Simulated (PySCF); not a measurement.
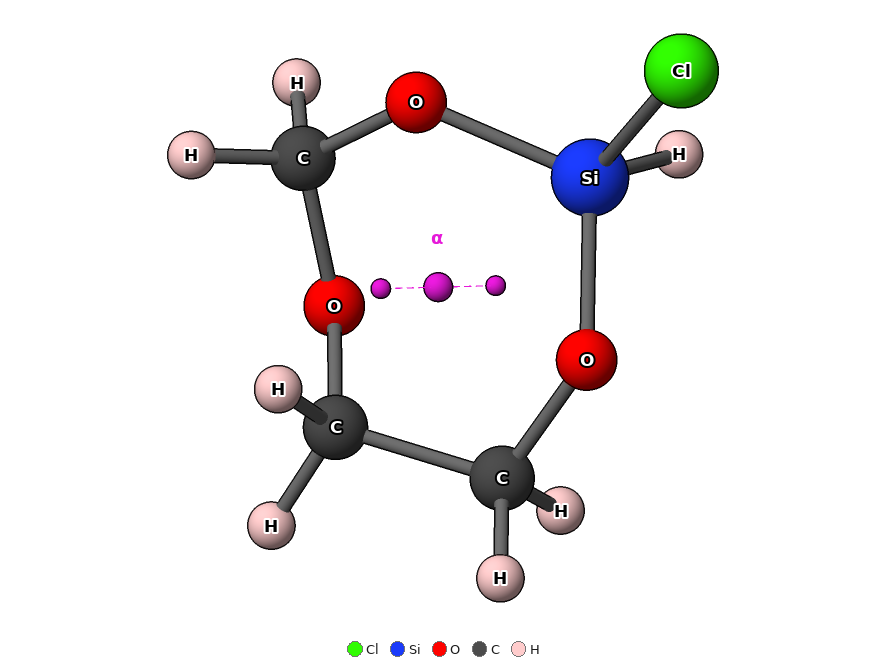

The small points mark where nucleus-independent chemical shifts (NICS) were computed: at the centre of each lettered ring and 1 Å above and below it. Computed geometry: GFN2-xTB optimisation. No frequency run is at hand to confirm it as a minimum. Level of theory: GIAO PBE0/pcSseg-1 NMR shielding, non-relativistic, gas phase (PySCF 2.14.0).

Give NICS(0), NICS(1) and the out-of-plane component NICS(1)zz for each ring (means of the two sides).

| ring | members | NICS(0) | NICS(1) | NICS(1)zz |
| --- | --- | --- | --- | --- |
| α | C3O3Si | −3.5 | −2.3 | 1.1 |

Values in ppm.

What do the values say about the ring currents?

Answer. Ring α: weak, as in a non-aromatic ring. NICS is one index among several.

The geometry is semi-empirical. Around Si such bond lengths and angles can be off by a tenth of an ångström or more and by several degrees, and values that hang on the shape move with them.

The PBE0/pcSseg-1 NMR shielding run behind this (15 atoms in its input) took 67 s (wall time) on one thread of Arm Neoverse N1, with a peak memory of 0.83 GiB. The host was shared with other jobs.
